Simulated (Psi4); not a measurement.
# C2H6O2 (ethylene glycol): HSE06/6-31G(d) (spherical functions)

What is the energy change on altering one bond length of C2H6O2 (ethylene glycol) at HSE06/6-31G* (spherical functions)? 

The calculation is run with Psi4 1.11.

## 1. The system as given

The species is C2H6O2 (10 atoms), meant as a singlet with charge 0. As SMILES, `OCCO`. The shape is that of a PBE0-D4/def2-TZVP optimisation. This is one conformer, not always the lowest.

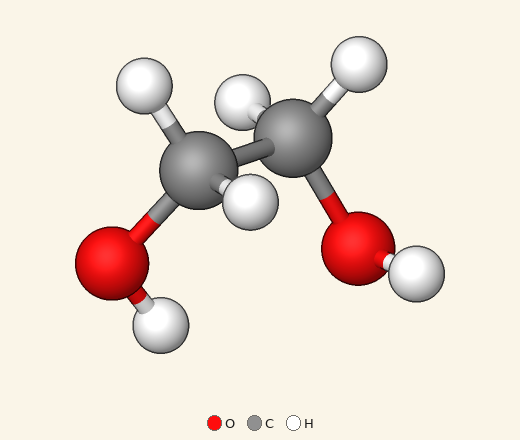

Viewed from a chosen angle; oxygen red, carbon grey, hydrogen white.

## 2. Energy and forces at HSE06/6-31G(d) (spherical functions)

Input file job.inp:

```
memory 2200 MB

molecule geom {
  0 1
  O      1.594740     0.477540    -0.358550
  C      0.467310     0.567480     0.474870
  C     -0.466910    -0.601430     0.262960
  O     -0.861020    -0.691060    -1.096370
  H      1.272180     0.189190    -1.220010
  H     -0.078840     1.509510     0.299070
  H      0.820990     0.583590     1.509640
  H     -1.334450    -0.528250     0.931350
  H      0.055390    -1.535640     0.481230
  H     -1.469390     0.029060    -1.284180
  symmetry c1
}

set globals {
  basis 6-31G*
  puream true
  e_convergence 1e-09
  d_convergence 1e-08
  scf_type pk
  dft_radial_points 99
  dft_spherical_points 590
}

E, wfn = gradient("hse06", return_wfn=True)
oeprop(wfn, "MULLIKEN_CHARGES", "QUADRUPOLE", "DIPOLE", title="HSE06")
```

Started as:

```
psi4 job.inp job.out -n 1
```

job.out:

```text
[...]
  Running in c1 symmetry.
[...]
  Nuclear repulsion =  133.970475283770668
[...]
  Multiplicity = 1
[...]
  Nalpha       = 17
  Nbeta        = 17
[...]
    Number of basis functions: 68
[...]
   @RKS iter   1:  -229.76233207861679   -2.53852e-01   1.07688e-02 DIIS/ADIIS
[...]
   @RKS iter  11:  -229.99984249367540    2.21689e-12   7.12261e-09 DIIS
[...]
    Orbital Energies [Eh]
    ---------------------
    Doubly Occupied:
       1A    -19.212997     2A    -19.189500     3A    -10.258669
       4A    -10.252309     5A     -1.050736     6A     -1.019677
       7A     -0.743908     8A     -0.631417     9A     -0.521871
      10A     -0.496364    11A     -0.462584    12A     -0.437180
      13A     -0.396849    14A     -0.339336    15A     -0.330688
      16A     -0.286914    17A     -0.254579
[...]
  @RKS Final Energy:  -229.99984249367540
   => Energetics <=
    Nuclear Repulsion Energy =            133.9704752837706678
    One-Electron Energy =                -579.3361191866628133
    Two-Electron Energy =                 238.7368473527507149
    DFT Exchange-Correlation Energy =     -23.3710459435339715
    Empirical Dispersion Energy =           0.0000000000000000
    VV10 Nonlocal Energy =                  0.0000000000000000
    Total Energy =                       -229.9998424936754020
[...]
  -Total Gradient:
     Atom            X                  Y                   Z
    ------   -----------------  -----------------  -----------------
       1       -0.003588464377    -0.001087729600    -0.005229069095
       2       -0.002863476336    -0.000661608049     0.002154910057
       3        0.002551944448    -0.000007811195     0.001033678742
       4       -0.005268142850     0.005335275284     0.000769126150
       5        0.003987474799     0.001747954541     0.004177363193
       6        0.001638685112    -0.001616110237    -0.000275514742
       7       -0.000818092668    -0.000513122221    -0.001264101443
       8        0.001648100866     0.000492726921    -0.001439232786
       9       -0.000616852508     0.001058556445     0.000047685723
      10        0.003309918463    -0.004746123569     0.000016554721
[...]
 Multipole Moments:
 ------------------------------------------------------------------------------------
     Multipole            Electronic (a.u.)      Nuclear  (a.u.)        Total (a.u.)
 ------------------------------------------------------------------------------------
 L = 1.  Multiply by 2.5417464519 to convert [e a0] to [Debye]
 Dipole X            :          0.8134699           -1.6838191           -0.8703492
 Dipole Y            :         -0.2885529            0.5554959            0.2669430
 Dipole Z            :         -1.7426333            1.9090710            0.1664377
 Magnitude           :                                                    0.9254555
 L = 2.  Multiply by 1.3450342976 to convert [e a0^2] to [Debye ang]
 Quadrupole XX       :       -142.2666642          122.7847126          -19.4819516
 Quadrupole XY       :        -58.0808163           55.5312835           -2.5495328
[...]
  Mulliken Charges: (a.u.)
   Center  Symbol    Alpha    Beta     Spin     Total
       1     O     4.32459  4.32459  0.00000 -0.64918
       2     C     3.03406  3.03406  0.00000 -0.06812
       3     C     3.05670  3.05670  0.00000 -0.11340
       4     O     4.32416  4.32416  0.00000 -0.64831
       5     H     0.29008  0.29008  0.00000  0.41984
       6     H     0.43397  0.43397  0.00000  0.13206
       7     H     0.41521  0.41521  0.00000  0.16959
       8     H     0.42416  0.42416  0.00000  0.15168
       9     H     0.40533  0.40533  0.00000  0.18934
      10     H     0.29175  0.29175  0.00000  0.41650
[...]
```

It took 68 s on 1 thread of Intel Xeon Platinum 8259CL at 2.50GHz (Skylake/Cascade Lake), shared host; peak memory 1.3 GiB.

## 3. The distorted shape, same level

Input file c2h6o2.dat:

```
memory 2200 mb

molecule geom {
  0 1
  O
  C 1 1.404912
  C 2 1.511299 1 111.30741
  O 3 2.1272 2 110.79802 1 -56.66016
  H 1 0.964004 2 106.30485 3 41.90361
  H 2 1.102999 1 110.94553 5 -80.17164
  H 2 1.093663 6 107.35836 1 117.33749
  H 3 1.0976 2 110.58739 7 59.77529
  H 3 1.092331 8 108.25637 2 120.26411
  H 4 0.961228 3 108.41044 9 169.09999
  symmetry c1
}

set basis 6-31G*
set reference rks
set puream true
set e_convergence 1e-09
set d_convergence 1e-08
set scf_type pk
set dft_radial_points 99
set dft_spherical_points 590

e, wfn = gradient('hse06', return_wfn=True)
oeprop(wfn, 'QUADRUPOLE', 'LOWDIN_CHARGES', 'MAYER_INDICES')
print_variables()
```

Started as:

```
psi4 c2h6o2.dat c2h6o2.out -n 1
```

c2h6o2.out, cut to the lines that bear on the results:

```text
[...]
  Running in c1 symmetry.
[...]
  Nuclear repulsion =  121.762650718125627
[...]
  Multiplicity = 1
[...]
  Nalpha       = 17
  Nbeta        = 17
[...]
    Number of basis functions: 68
[...]
   @RKS iter   1:  -229.62831273114583   -6.10045e-01   1.15517e-02 DIIS/ADIIS
[...]
   @RKS iter  13:  -229.89312651513006    2.84217e-13   2.60128e-09 DIIS
[...]
    Orbital Energies [Eh]
    ---------------------
    Doubly Occupied:
       1A    -19.198635     2A    -19.195390     3A    -10.299869
       4A    -10.277753     5A     -1.037931     6A     -0.934399
       7A     -0.772039     8A     -0.635038     9A     -0.511777
      10A     -0.468266    11A     -0.451035    12A     -0.417034
      13A     -0.395997    14A     -0.339191    15A     -0.295837
      16A     -0.270768    17A     -0.260764
[...]
  @RKS Final Energy:  -229.89312651513006
   => Energetics <=
    Nuclear Repulsion Energy =            121.7626507181256272
    One-Electron Energy =                -555.0474060455737799
    Two-Electron Energy =                 226.6222448320110914
    DFT Exchange-Correlation Energy =     -23.2306160196930236
    Empirical Dispersion Energy =           0.0000000000000000
    VV10 Nonlocal Energy =                  0.0000000000000000
    Total Energy =                       -229.8931265151300636
[...]
  -Total Gradient:
     Atom            X                  Y                   Z
    ------   -----------------  -----------------  -----------------
       1       -0.007720694383    -0.005622195319    -0.001062687954
       2        0.029320545732     0.017374750057     0.013686592936
       3        0.020355177058     0.001456246497     0.002133568469
       4       -0.073041920413    -0.029386684610    -0.009369833018
       5        0.005885317813     0.004686910561    -0.000584232553
       6       -0.001414043224    -0.001829709546    -0.001309581781
       7       -0.004427550577     0.002633779534    -0.003583186002
       8        0.015642224603     0.009888070436     0.003081280617
       9        0.014426109485     0.014160881328     0.009545816137
      10        0.000948315014    -0.013370090885    -0.012525946698
[...]
 Multipole Moments:
[...]
```

Run time: 77 s. Hardware: 1 thread of Intel Xeon Platinum 8259CL at 2.50GHz (Skylake/Cascade Lake), shared host; peak memory 1.3 GiB.

## 4. Outcome

Level: HSE06/6-31G* (spherical functions).

```
                                                         quantity          value
                                        first shape: total energy  -229.99984 Eh
                                       first shape: dipole moment         2.35 D
                                         first shape: HOMO energy       -6.93 eV
                                         first shape: LUMO energy        1.68 eV
                                       first shape: HOMO–LUMO gap        8.61 eV
                            first shape: largest force on an atom     0.388 eV/Å
                                    distorted shape: total energy  -229.89313 Eh
                                   distorted shape: dipole moment         2.77 D
                                     distorted shape: HOMO energy       -7.10 eV
                                     distorted shape: LUMO energy       -2.45 eV
                                   distorted shape: HOMO–LUMO gap        4.65 eV
                        distorted shape: largest force on an atom     4.077 eV/Å
energy change with the C3–O4 bond stretched from 1.418 to 2.127 Å       2.904 eV
```

In words: With the C3–O4 bond stretched from 1.418 to 2.127 Å the energy rises by 2.90 eV (67 kcal/mol). The first shape isn't relaxed at this level, so the change isn't measured from a minimum. The largest force (first shape) is 0.39 eV/Å: the shape isn't a stationary point for this species at this level.
